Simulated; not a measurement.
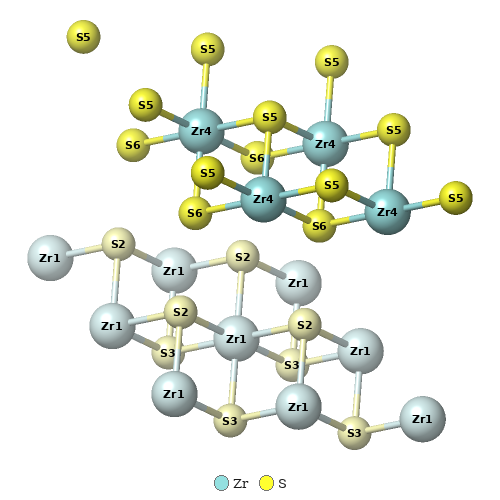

Four computed energy maps of cells of ZrS₂. The picture above is the structure of the first map (first grid point; the lower layer is drawn fainter).

Map 1

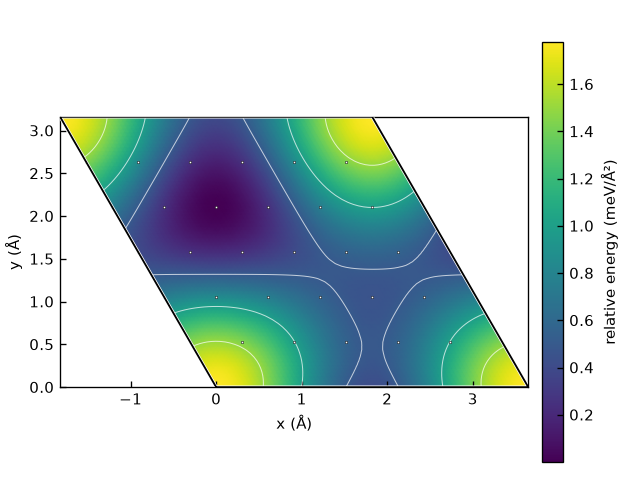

A bilayer of two ZrS₂ sheets of the 1T type (6 atoms in the cell). The upper layer of a bilayer is slid over the lower one; relaxed at each slide: nothing; the origin of the map has S6 above S2; the distance between the facing planes is held at 3.54 Å. Places are given modulo a cell vector. The map is drawn in real space over the plane of the slide. The scan uses a 6 × 6 grid; 10 points were computed and 26 follow by symmetry. Energies: meV/Å², counted from the lowest grid point. At a held distance the lowest stacking need not be the one that binds best once the distance relaxes. The calculation used an electronic-structure code, DFT PBE+D3(BJ), scalar-relativistic, plane waves, PAW. Settings: cutoff 420 eV, k-mesh 9×9×1, gaussian smearing 0.05 eV, no spin polarisation.

In the figure: a smooth colour map with a few white contour lines, dots at the grid points, the outline of one cell of the plane. Between grid points the surface is interpolated.

Map 2

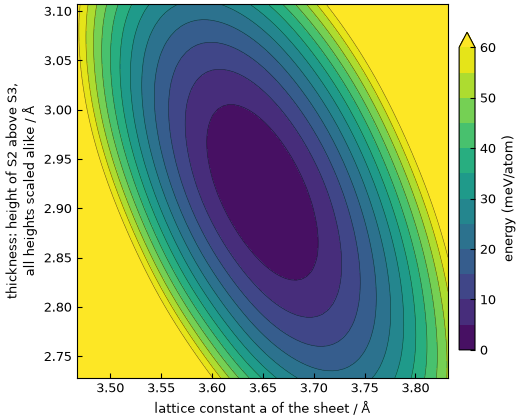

A two-dimensional sheet of ZrS₂ of the 1T type (3 atoms in the cell). 
- The lattice constant and the thickness of a sheet are varied, nothing relaxed.
- First axis: lattice constant a of the sheet (both vectors scaled alike). Second axis: thickness: height of S2 above S3, all heights scaled alike.
- The grid has 7 × 7 points.
- Points are written as (first, second).
- Energies: meV/atom, counted from the lowest grid point.
- Theory: DFT PBE+D3(BJ), scalar-relativistic, plane waves, PAW. Settings: cutoff 420 eV, k-mesh 9×9×1, gaussian smearing 0.02 eV, no spin polarisation.

In the figure: filled contours, one colour for all values above the top of the scale. Between grid points the surface is interpolated.

Map 3

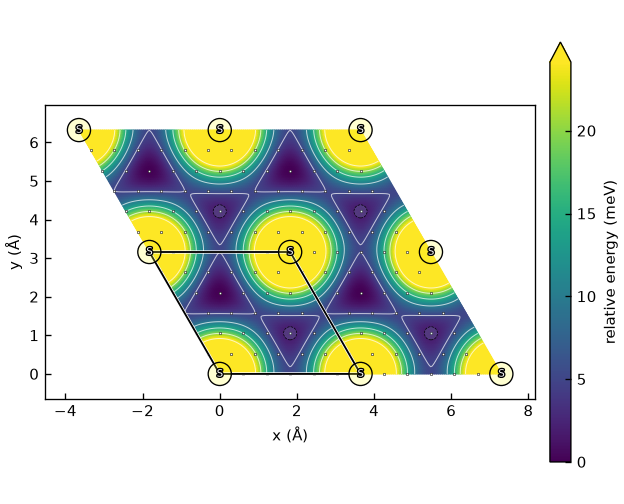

CO on a two-dimensional sheet of ZrS₂ of the 1T type (12 atoms of substrate and one adsorbate in a 2 × 2 cell). CO (O end down) is moved over the surface cell at a fixed height above a rigid substrate; the origin of the map has the adsorbate above S5; the height is held at 3.10 Å. Places are given modulo a cell vector. The map is drawn in real space over the plane of the surface. Grid: 6 × 6 points; 10 points were computed and 26 follow by symmetry. Places are given in fractions of the 1 × 1 surface cell. All energies are given in meV relative to the lowest grid point. At a fixed height the lowest place need not be the adsorption site. Computed with DFT PBE+D3(BJ), scalar-relativistic, plane waves, PAW. Settings: cutoff 420 eV, k-mesh 6×6×1, gaussian smearing 0.05 eV, no spin polarisation.

Drawn: a smooth colour map with a few white contour lines, dots at the grid points, labelled circles for the atoms of the top layer and small ones for the second layer, the outline of one cell of the 2 × 2 shown, one colour for all values above the top of the scale. Between grid points the surface is interpolated.

Map 4

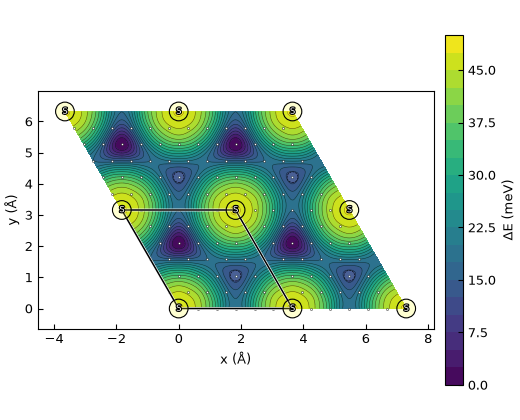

CO on a two-dimensional sheet of ZrS₂ of the 1T type (3 atoms of substrate and one adsorbate in a 1 × 1 cell). 
- CO is moved over the surface cell; relaxed at each place: the height of the adsorbate's atoms; substrate rigid; the origin of the map has the adsorbate above S2.
- Places are given modulo a cell vector. The map is drawn in real space over the plane of the surface.
- The grid has 6 × 6 points; 10 points were computed and 26 follow by symmetry.
- Energies: meV, counted from the lowest grid point.
- With one adsorbate in each 1 × 1 cell, its nearest image is 3.6 Å away, so neighbouring adsorbates interact.
- Computed with DFT PBE+D3(BJ), scalar-relativistic, plane waves, PAW. Settings: cutoff 420 eV, k-mesh 9×9×1, gaussian smearing 0.05 eV, no spin polarisation.

The picture shows filled contours, dots at the grid points, labelled circles for the atoms of the top layer and small ones for the second layer, the outline of one cell of the 2 × 2 shown. Between grid points the surface is interpolated.

> What does each map show?

Map 1: The lowest grid point is at (2/6, 4/6) of the cell vectors. The highest grid point, (0/6, 0/6) of the cell vectors, lies 1.78 meV/Å² above the lowest. Facing atoms of the upper layer at the lowest point: S above S of a deeper plane, the Zr behind them above Zr; at the highest: S above S, the Zr behind them above S.
Map 2: The lowest grid point is at (3.649 Å, 2.917 Å). It is the only kind of minimum in the scanned range. The highest grid point, (3.467 Å, 2.728 Å), lies 209 meV/atom above the lowest. Round the minimum the valley is strongly tilted: raising the first coordinate shifts the best value of the second coordinate downwards (coupling k₁₂/√(k₁₁k₂₂) about 0.6).
Map 3: The lowest grid point is at a threefold hollow over a third-layer S atom, (2/6, 4/6) of the cell vectors. A higher local minimum lies near a threefold hollow over a second-layer Zr atom, (4/6, 2/6) of the cell vectors (1.8 meV above the lowest at that grid point). The highest grid point, the top site over a surface S atom, (0/6, 0/6) of the cell vectors, lies 48.7 meV above the lowest. On the interpolated surface the easiest way out of the lowest well to the well at a threefold hollow over a second-layer Zr atom, (4/6, 2/6) of the cell vectors passes a barrier of about 5.1 meV.
Map 4: The lowest grid point is at a threefold hollow over a third-layer S atom, (2/6, 4/6) of the cell vectors. There is a further well near a threefold hollow over a second-layer Zr atom, (4/6, 2/6) of the cell vectors (11.4 meV above the lowest at that grid point). The highest grid point, the top site over a surface S atom, (0/6, 0/6) of the cell vectors, lies 47.7 meV above the lowest. On the interpolated surface the easiest way out of the lowest well to the well at a threefold hollow over a second-layer Zr atom, (4/6, 2/6) of the cell vectors passes a barrier of about 18 meV.

PAW datasets: the set soft_1.

Time and hardware: 4 timed runs behind this (inputs of 3 to 14 atoms) needed 95 s to 25 min of wall time each, on one thread of various AMD EPYC, Arm Neoverse and Intel Xeon processors. Launch command: `dft run input.yaml --threads 1 --pin off --max-ram 3072MiB --backend cpu --events-out ev --progress --plain --runs-dir out`. The hosts were shared with other jobs. The program was a development build.
